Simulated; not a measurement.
BH₃SClOF: geometry relaxation

The run: geometry relaxation of BH₃SClOF. Method and program: RKS PBE/def2-SVP.

The input holds or restrains some coordinates. It belongs to a series of runs on one base structure; here: pulled along the bonds that form and break, towards end B.

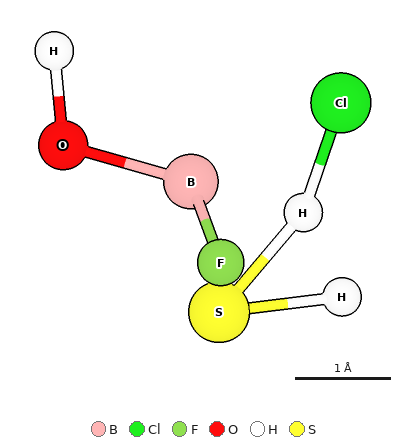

*The input geometry (ball-and-stick view, seen at a tilt).*

Bond lengths as drawn: B–F 1.32 Å, B–O 1.41 Å, Cl–H 1.34 Å, H–O 1.01 Å and H–S 1.38 to 1.40 Å.

**Results in brief**

| quantity | value |
| --- | --- |
| outcome | converged under the restraints of the input |
| total energy | −28823.9395 eV |
| mean-field energy | −28823.9395 eV |
| largest force (length of the vector) at the end, held atoms and coordinates included | 0.823 eV/Å |
| hardware | 2 threads of Arm Neoverse V1, 24 GiB of memory available, shared host |
| wall time | 28 s (CPU time 54 s) |
| peak memory | 0.17 GiB |

**Input file**
```yaml
crystal:
  periodic: [false, false, false]
  atoms:
    - { symbol: B, position_ang: [0.0, 0.0, 0.0] }
    - { symbol: Cl, position_ang: [0.0, 0.0, 2.21] }
    - { symbol: F, position_ang: [1.1431, 0.0, -0.66] }
    - { symbol: O, position_ang: [-1.2211, 0.0, -0.705] }
    - { symbol: H, position_ang: [-1.7308, -0.8467, -0.4965] }
    - { symbol: S, position_ang: [0.0982, 2.076, 0.6906] }
    - { symbol: H, position_ang: [0.6507, 2.1151, 1.9763] }
    - { symbol: H, position_ang: [0.0608, 1.2857, 1.8263] }
basis:
  gaussian: { orbitals: def2-SVP }
hamiltonian:
  xc: pbe
relax:
  f_tol: 0.15
  max_steps: 25
  restrain:
    - { distance: [0, 5], at: 1.89, k: 30.0 }
    - { distance: [7, 1], at: 1.37, k: 30.0 }
    - { distance: [0, 1], at: 3.06, k: 30.0 }
    - { distance: [7, 5], at: 2.6, k: 30.0 }
output:
  orbitals: {}
```

Launch command:
```bash
dft run input.yaml --threads 2 --pin off --max-ram 3072MiB --backend cpu --events-out ev --progress --plain --runs-dir out
```

**The program's output**
```
The last accepted step is kept in [file] (removed where the run ends without a failure and the disk answers)
Engine: dft, aarch64-unknown-linux-gnu
Functional definition: PBE
  parameter kappa = 0.804
  parameter beta = 0.06672455060314922
  exchange = pbe_x(kappa = kappa, mu = beta*pi^2/3)
  correlation = pbe_c(beta = beta)
1019 factors; their error is unknown
mean field evaluation 1: about -28813.5517 eV, gradient 5.6e1 eV
mean field evaluation 2: about -28777.6152 eV, gradient 1.4e2 eV
mean field evaluation 4: about -28818.8951 eV, gradient 1.1e1 eV
mean field evaluation 8: about -28819.0835 eV, gradient 2.3e-1 eV
mean field evaluation 16: about -28819.0327 eV, gradient 1.6e-4 eV
mean field -28819.03265346 eV, -1059.0799157726 hartree, gradient 4.3e-5 eV, S^2 0.000000; 0 other end points of the search recorded, 0 dependent functions left out
the calculation of the forces begins
reference -28819.03268101 eV, -1059.0799167851 hartree; 29, 29 occupied and 64, 64 virtual orbitals, 1019 factors
relax step   1: F+E_penalty+E_count = -28819.03265346 eV  Δ(F+E_penalty+E_count) = +0.000e0 eV  max|allowed force component| = 8.304e0 eV/Å  E_restraint = 34.37432780 eV  max|allowed force component, restraints' pulls added| = 3.686e1 eV/Å  Δτ_max = 0.0000 Å  (27 SCF iters, accepted)
  distance B 0 - S 5 = 2.1901 Å
  distance H 7 - Cl 1 = 1.3431 Å
  distance B 0 - Cl 1 = 2.2100 Å
  distance H 7 - S 5 = 1.3841 Å
these checks for a lower state are left out or cut short: starts, cluster_reference, orbital_swaps, neighbouring_geometries, increment
1019 factors; their error is unknown
mean field -28820.88107389 eV, -1059.1478439705 hartree, gradient 1.2e-5 eV, S^2 0.000000; 0 other end points of the search recorded, 0 dependent functions left out
[... from here on the field's lines of each further geometry are left out, up to the last ...]
relax step   2: F+E_penalty+E_count = -28820.88107389 eV  Δ(F+E_penalty+E_count) = -1.848e0 eV  max|allowed force component| = 4.064e0 eV/Å  E_restraint = 17.56760847 eV  max|allowed force component, restraints' pulls added| = 2.387e1 eV/Å  Δτ_max = 0.1949 Å  (33 SCF iters, accepted)
relax step   3: F+E_penalty+E_count = -28821.62170556 eV  Δ(F+E_penalty+E_count) = -7.406e-1 eV  max|allowed force component| = 3.362e0 eV/Å  E_restraint = 5.97357853 eV  max|allowed force component, restraints' pulls added| = 1.314e1 eV/Å  Δτ_max = 0.1948 Å  (32 SCF iters, accepted)
relax step   4: F+E_penalty+E_count = -28822.17544849 eV  Δ(F+E_penalty+E_count) = -5.537e-1 eV  max|allowed force component| = 3.338e0 eV/Å  E_restraint = 0.89289998 eV  max|allowed force component, restraints' pulls added| = 5.278e0 eV/Å  Δτ_max = 0.1946 Å  (33 SCF iters, accepted)
relax step   5: F+E_penalty+E_count = -28822.89741367 eV  Δ(F+E_penalty+E_count) = -7.220e-1 eV  max|allowed force component| = 1.967e0 eV/Å  E_restraint = 0.03654938 eV  max|allowed force component, restraints' pulls added| = 1.967e0 eV/Å  Δτ_max = 0.1901 Å  (33 SCF iters, accepted)
relax step   6: F+E_penalty+E_count = -28823.27413815 eV  Δ(F+E_penalty+E_count) = -3.767e-1 eV  max|allowed force component| = 1.830e0 eV/Å  E_restraint = 0.01366358 eV  max|allowed force component, restraints' pulls added| = 1.830e0 eV/Å  Δτ_max = 0.1944 Å  (30 SCF iters, accepted)
relax step   7: F+E_penalty+E_count = -28823.53157180 eV  Δ(F+E_penalty+E_count) = -2.574e-1 eV  max|allowed force component| = 1.105e0 eV/Å  E_restraint = 0.01450518 eV  max|allowed force component, restraints' pulls added| = 9.565e-1 eV/Å  Δτ_max = 0.1950 Å  (30 SCF iters, accepted)
relax step   8: F+E_penalty+E_count = -28823.70095870 eV  Δ(F+E_penalty+E_count) = -1.694e-1 eV  max|allowed force component| = 1.123e0 eV/Å  E_restraint = 0.00843264 eV  max|allowed force component, restraints' pulls added| = 1.123e0 eV/Å  Δτ_max = 0.1955 Å  (29 SCF iters, accepted)
relax step   9: F+E_penalty+E_count = -28823.82261859 eV  Δ(F+E_penalty+E_count) = -1.217e-1 eV  max|allowed force component| = 9.312e-1 eV/Å  E_restraint = 0.01167491 eV  max|allowed force component, restraints' pulls added| = 9.312e-1 eV/Å  Δτ_max = 0.1950 Å  (30 SCF iters, accepted)
relax step  10: F+E_penalty+E_count = -28823.90483710 eV  Δ(F+E_penalty+E_count) = -8.222e-2 eV  max|allowed force component| = 8.470e-1 eV/Å  E_restraint = 0.01470347 eV  max|allowed force component, restraints' pulls added| = 2.562e-1 eV/Å  Δτ_max = 0.1999 Å  (29 SCF iters, accepted)
relax step  11: F+E_penalty+E_count = -28823.93764585 eV  Δ(F+E_penalty+E_count) = -3.281e-2 eV  max|allowed force component| = 7.494e-1 eV/Å  E_restraint = 0.01917111 eV  max|allowed force component, restraints' pulls added| = 1.302e-1 eV/Å  Δτ_max = 0.2000 Å  (27 SCF iters, accepted)
relax step  12: F+E_penalty+E_count = -28823.92674122 eV  Δ(F+E_penalty+E_count) = +1.090e-2 eV  max|allowed force component| = 1.064e0 eV/Å  E_restraint = 0.01104063 eV  max|allowed force component, restraints' pulls added| = 7.967e-1 eV/Å  Δτ_max = 0.1736 Å  (28 SCF iters, rejected (line search))
the calculation of the forces begins
reference -28823.93949830 eV, -1059.2602389945 hartree; 29, 29 occupied and 64, 64 virtual orbitals, 1019 factors
relax step  13: F+E_penalty+E_count = -28823.93946840 eV  Δ(F+E_penalty+E_count) = -1.823e-3 eV  max|allowed force component| = 8.168e-1 eV/Å  E_restraint = 0.01560841 eV  max|allowed force component, restraints' pulls added| = 1.485e-1 eV/Å  Δτ_max = 0.0847 Å  (25 SCF iters, accepted)
```

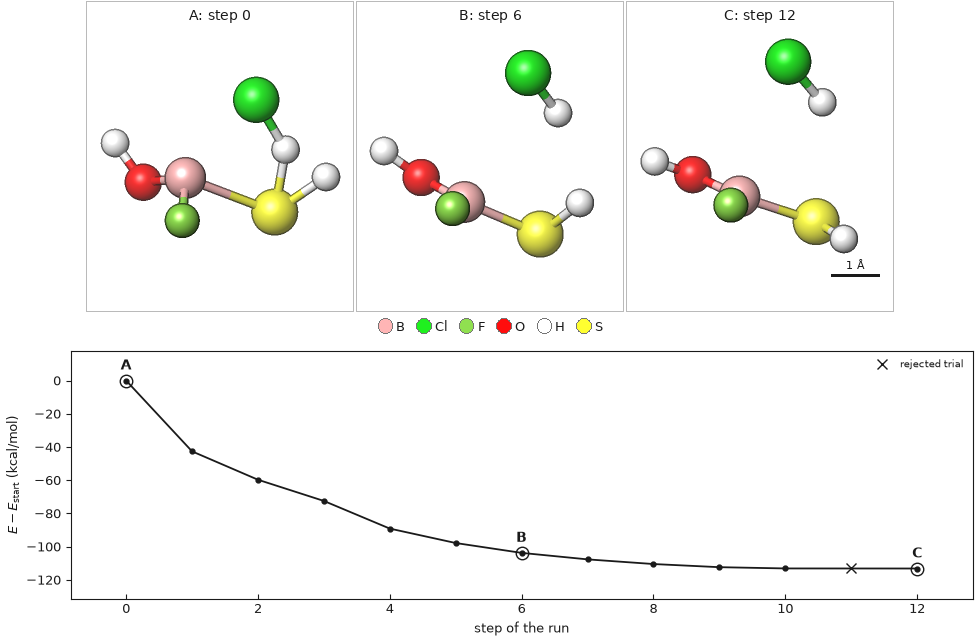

*Frames of the restrained relaxation (ball-and-stick view, seen at a tilt) above the curves, on which the letters mark them (the first geometry is step 0 here and step 1 in the log).*

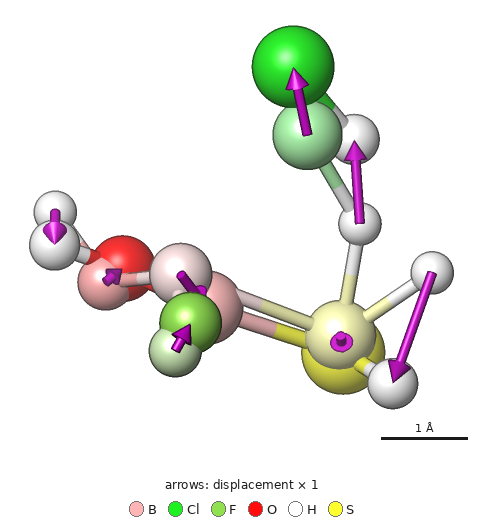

*Start (faint) and end (solid) with the displacements as pink arrows, at true length (ball-and-stick view, seen at a tilt). The two geometries are laid on each other by the best rigid fit.*

Over 12 geometry steps the energy falls by 113.2 kcal/mol. The largest force component goes from 8.3 to 0.82 eV/Å. The line search rejected the trial step at point 11 (counted from 0) and went back. H7 moves most after the best rigid fit: 1.42 Å. Largest moves by element: H 1.42 Å, Cl 0.83 Å, B 0.63 Å, S 0.37 Å, F 0.37 Å, O 0.28 Å. Among the contacts that change: S6–H8 1.384 → 2.594 Å, B1–S6 2.190 → 1.873 Å, B1–O4 1.410 → 1.354 Å, S6–H7 1.400 → 1.363 Å. Bonds break: S6–H8 (1.38 → 2.59 Å). Among the angles that change: F3–B1–S6 96.8° → 119.9°, B1–S6–H7 109.5° → 93.9°, O4–B1–S6 101.3° → 116.9°. (Atoms are counted from 1 in the order of the input.)

```
  distance B 0 - S 5 = 1.8733 Å
  distance H 7 - Cl 1 = 1.3437 Å
  distance B 0 - Cl 1 = 3.0663 Å
  distance H 7 - S 5 = 2.5943 Å
1019 factors; their error is unknown
mean field -28823.93946840 eV, -1059.2602378957 hartree, gradient 8.8e-5 eV, S^2 0.000000; 1 other end points of the search recorded, 0 dependent functions left out
the calculation of the forces begins
reference -28823.93949830 eV, -1059.2602389945 hartree; 29, 29 occupied and 64, 64 virtual orbitals, 1019 factors
Total energy: -28823.93949830 eV, -1059.2602389945 hartree
Atom 0 at    -0.113232     0.583609    -0.105400 Å, force    -0.009377     0.562952    -0.062074 eV/Å
Atom 1 at    -0.213118    -0.567339     2.734933 Å, force    -0.089927     0.816761     0.053589 eV/Å
Atom 2 at     1.034296    -0.087632    -0.283458 Å, force    -0.013160    -0.003577    -0.002328 eV/Å
Atom 3 at    -1.323201     0.075681    -0.438335 Å, force     0.036896    -0.001181     0.006126 eV/Å
Atom 4 at    -1.267837    -0.858341    -0.714921 Å, force     0.010205     0.013109     0.016223 eV/Å
Atom 5 at    -0.073289     2.360370     0.486862 Å, force     0.004819    -0.577002    -0.028818 eV/Å
Atom 6 at     1.278982     2.371165     0.654317 Å, force    -0.025983     0.005610    -0.014645 eV/Å
Atom 7 at    -0.321701     0.752588     2.507702 Å, force     0.086527    -0.816671     0.031927 eV/Å
Dipole moment:     0.073255    -0.058624    -0.161803 e Å
```

**Trajectory as extended XYZ (Å, eV, eV/Å), 13 frames, from step=1 to step=13**
```
8
Properties=species:S:1:pos:R:3:forces:R:3 step=1 energy=-28819.03265
B     0.0000    0.0000    0.0000   -0.9337   3.9962  -0.1313
Cl    0.0000    0.0000    2.2100   -0.3890  -8.3037   2.4242
F     1.1431    0.0000   -0.6600    0.7982  -1.8247   0.1075
O    -1.2211    0.0000   -0.7050    0.4269  -2.4913   1.7621
H    -1.7308   -0.8467   -0.4965    0.4436   1.2791  -0.4025
S     0.0982    2.0760    0.6906    0.0542   5.5624  -4.0906
H     0.6507    2.1151    1.9763    1.5090   1.8256  -1.1208
H     0.0608    1.2857    1.8263   -1.9093  -0.0435   1.4515
8
Properties=species:S:1:pos:R:3:forces:R:3 step=2 energy=-28820.88107
B    -0.0024    0.1050   -0.0979   -0.8919   4.0643   0.0921
Cl   -0.0035   -0.0795    2.3880   -0.1691  -3.3030   0.9897
F     1.1620   -0.0182   -0.6767    0.8937  -1.8483  -0.1928
O    -1.2307   -0.0110   -0.7153    0.2719  -1.8497   1.1486
H    -1.7264   -0.8433   -0.4940    0.3277   0.7286  -0.3468
S     0.1119    2.1431    0.5372    0.2848   1.2375   0.5581
H     0.6524    2.1311    1.9338    0.3178   1.0069  -2.4085
H     0.0375    1.2028    1.9666   -1.0350  -0.0363   0.1596
8
Properties=species:S:1:pos:R:3:forces:R:3 step=3 energy=-28821.62171
B    -0.0064    0.2370   -0.2046   -0.5688   3.3621   0.1468
Cl   -0.0044   -0.1394    2.5316   -0.0979  -1.6417   0.6258
F     1.1756   -0.0430   -0.6833    0.6977  -1.7649  -0.2334
O    -1.2361   -0.0243   -0.7152    0.1418  -0.9191   0.5805
H    -1.7208   -0.8428   -0.4935    0.2591   0.1183  -0.2129
S     0.1301    2.1875    0.3757    0.4016   0.1410   2.3666
H     0.6442    2.1356    1.8895   -0.3200   0.5957  -3.2111
H     0.0188    1.1194    2.1416   -0.5136   0.1087  -0.0624
8
Properties=species:S:1:pos:R:3:forces:R:3 step=4 energy=-28822.17545
B    -0.0073    0.3735   -0.2946   -0.0756   1.4012  -0.1296
Cl   -0.0048   -0.2167    2.6307   -0.0375  -0.6439   0.3592
F     1.1815   -0.0836   -0.6767   -0.2002  -1.0805   0.0847
O    -1.2376   -0.0279   -0.7048    0.3984   0.1489   0.4136
H    -1.7072   -0.8471   -0.4938    0.3468  -0.2294  -0.1148
S     0.1507    2.2280    0.2564    0.3662   0.2528   2.7595
H     0.6278    2.1434    1.7987   -0.4921   0.2649  -3.3376
H    -0.0022    1.0605    2.3259   -0.3060  -0.1138  -0.0350
8
Properties=species:S:1:pos:R:3:forces:R:3 step=5 energy=-28822.89741
B    -0.0017    0.4641   -0.3142    0.2422   0.1034  -0.1695
Cl   -0.0036   -0.3055    2.6575   -0.0196   0.6602   0.0970
F     1.1584   -0.1319   -0.6420   -0.4520  -0.3426   0.2710
O    -1.2282    0.0072   -0.6595   -0.0990   0.3810   0.4040
H    -1.6578   -0.8503   -0.5031    0.6178  -0.0305  -0.1981
S     0.1587    2.2786    0.2353    0.0855   0.2645   1.4342
H     0.6186    2.1466    1.6088   -0.1606   0.0195  -1.9666
H    -0.0437    1.0213    2.4590   -0.2142  -1.0554   0.1280
8
Properties=species:S:1:pos:R:3:forces:R:3 step=6 energy=-28823.27414
B    -0.0215    0.5154   -0.2690    1.2205   0.3748  -0.2608
Cl    0.0100   -0.3566    2.6784   -0.0990   0.9652  -0.0155
F     1.1072   -0.1531   -0.5678   -0.1174  -0.0846   0.3969
O    -1.2250    0.0624   -0.5770   -1.8298  -0.5732   0.1906
H    -1.5621   -0.8608   -0.5425    0.8043   0.5024  -0.2626
S     0.1075    2.3367    0.2312   -0.1109  -0.0868   0.4497
H     0.7245    2.1245    1.4472    0.2170   0.0314  -0.6542
H    -0.1397    0.9616    2.4412   -0.0847  -1.1292   0.1560
8
Properties=species:S:1:pos:R:3:forces:R:3 step=7 energy=-28823.53157
B    -0.0437    0.5600   -0.2597    0.3996  -0.1506  -0.0569
Cl    0.0188   -0.3801    2.6685   -0.1847   1.0266   0.0117
F     1.0761   -0.1596   -0.4727   -0.2251   0.2168   0.2084
O    -1.2708    0.0754   -0.5109   -0.9565  -0.6220   0.0251
H    -1.4843   -0.8909   -0.6004    0.7714   0.9541  -0.0933
S     0.0486    2.3722    0.2601    0.0855  -0.4154   0.4224
H     0.8834    2.1289    1.3343    0.0612   0.0954  -0.6437
H    -0.2272    0.9241    2.4226    0.0485  -1.1048   0.1263
8
Properties=species:S:1:pos:R:3:forces:R:3 step=8 energy=-28823.70096
B    -0.0748    0.5561   -0.2019    0.0117   0.2340  -0.3213
Cl    0.0151   -0.3863    2.7135   -0.2216   0.9495  -0.0312
F     1.0489   -0.1428   -0.4327   -0.1237   0.0685   0.2234
O    -1.3079    0.0798   -0.4810   -0.4567  -0.9615  -0.1137
H    -1.4127   -0.8905   -0.6943    0.4801   1.1229   0.1387
S    -0.0111    2.3680    0.3037    0.4928  -0.6689   0.7063
H     1.0299    2.1492    1.2065   -0.3130   0.2252  -0.7222
H    -0.2864    0.8965    2.4280    0.1303  -0.9696   0.1199
8
Properties=species:S:1:pos:R:3:forces:R:3 step=9 energy=-28823.82262
B    -0.1049    0.5737   -0.1977    0.0509   0.2198   0.2134
Cl    0.0229   -0.4131    2.7071   -0.3184   0.9011   0.0504
F     1.0223   -0.1418   -0.3477   -0.1440   0.1154  -0.0506
O    -1.3367    0.0766   -0.4618   -0.0809  -0.7663  -0.3432
H    -1.3531   -0.8822   -0.7291    0.1979   0.9312   0.2135
S    -0.0360    2.3636    0.3619    0.3937  -0.5761   0.3447
H     1.1501    2.2013    1.0621   -0.3661   0.1001  -0.5037
H    -0.3638    0.8520    2.4469    0.2668  -0.9253   0.0755
8
Properties=species:S:1:pos:R:3:forces:R:3 step=10 energy=-28823.90484
B    -0.1179    0.5727   -0.1511   -0.0677   0.3747  -0.0601
Cl   -0.0465   -0.4662    2.7365   -0.2445   0.8306   0.0571
F     1.0202   -0.1216   -0.3061   -0.0648   0.0573   0.0180
O    -1.3335    0.0761   -0.4905    0.0157  -0.1191  -0.0090
H    -1.3204   -0.8676   -0.7537    0.1229   0.2562   0.0430
S    -0.0705    2.3564    0.4255    0.1926  -0.6300   0.1066
H     1.2184    2.2578    0.8828   -0.1663   0.0773  -0.1907
H    -0.3490    0.8225    2.4982    0.2122  -0.8470   0.0351
8
Properties=species:S:1:pos:R:3:forces:R:3 step=11 energy=-28823.93765
B    -0.1187    0.5782   -0.1215   -0.0871   0.5396   0.0151
Cl   -0.1369   -0.5309    2.7407   -0.1642   0.7314   0.0882
F     1.0249   -0.1052   -0.2664   -0.0035  -0.0067  -0.0489
O    -1.3289    0.0813   -0.4765    0.0729   0.0084   0.0185
H    -1.2852   -0.8554   -0.7463    0.0349   0.0257   0.0079
S    -0.0791    2.3517    0.4820    0.0356  -0.5759  -0.0594
H     1.2659    2.3343    0.7043   -0.0406   0.0270  -0.0250
H    -0.3411    0.7761    2.5254    0.1520  -0.7494   0.0036
8
Properties=species:S:1:pos:R:3:forces:R:3 step=12 energy=-28823.92674 accepted=F
B    -0.1055    0.5895   -0.0843   -0.0045   0.5958  -0.1925
Cl   -0.2907   -0.6113    2.7405   -0.0135   1.0641  -0.0361
F     1.0468   -0.0655   -0.2967   -0.0431  -0.0194   0.0464
O    -1.3172    0.0718   -0.3971    0.0897  -0.0135   0.0153
H    -1.2533   -0.8594   -0.6829   -0.0084   0.0230   0.0372
S    -0.0669    2.3715    0.4926    0.1460  -0.5917   0.0207
H     1.2983    2.4154    0.5893   -0.1905  -0.0243  -0.0067
H    -0.3106    0.7182    2.4804    0.0244  -1.0340   0.1157
8
Properties=species:S:1:pos:R:3:forces:R:3 step=13 energy=-28823.93947
B    -0.1132    0.5836   -0.1054   -0.0094   0.5630  -0.0621
Cl   -0.2131   -0.5673    2.7349   -0.0899   0.8168   0.0536
F     1.0343   -0.0876   -0.2835   -0.0132  -0.0036  -0.0023
O    -1.3232    0.0757   -0.4383    0.0369  -0.0012   0.0061
H    -1.2678   -0.8583   -0.7149    0.0102   0.0131   0.0162
S    -0.0733    2.3604    0.4869    0.0048  -0.5770  -0.0288
H     1.2790    2.3712    0.6543   -0.0260   0.0056  -0.0146
H    -0.3217    0.7526    2.5077    0.0865  -0.8167   0.0319
```

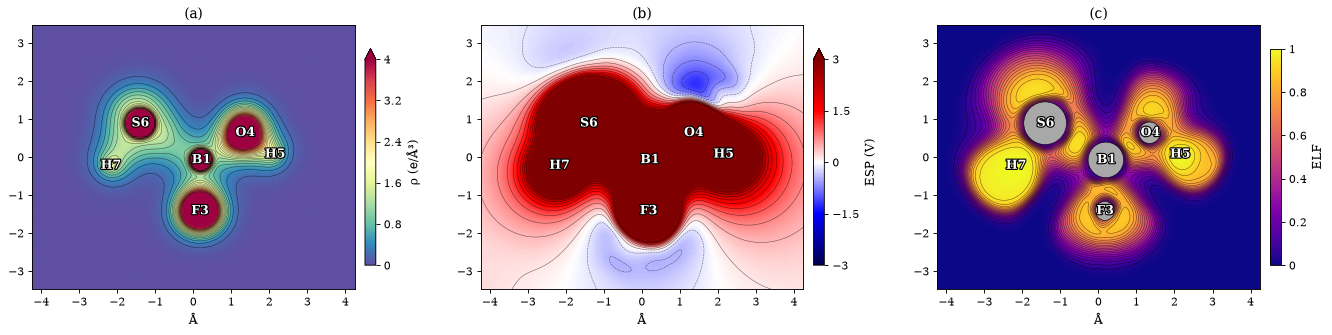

*(a) total electron density; (b) electrostatic potential; (c) electron localisation function on the plane of atoms F3, B1 and O4. Grey discs, where drawn, cover atomic cores.*

The section cuts through B, F, O, H and S sites.

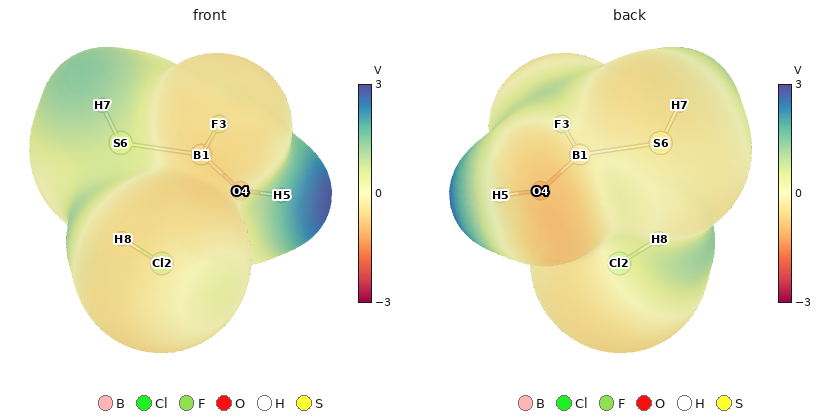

*The electrostatic potential painted on the density surface at 0.002 e/bohr³, seen at a tilt and from behind; red is negative and blue positive.*
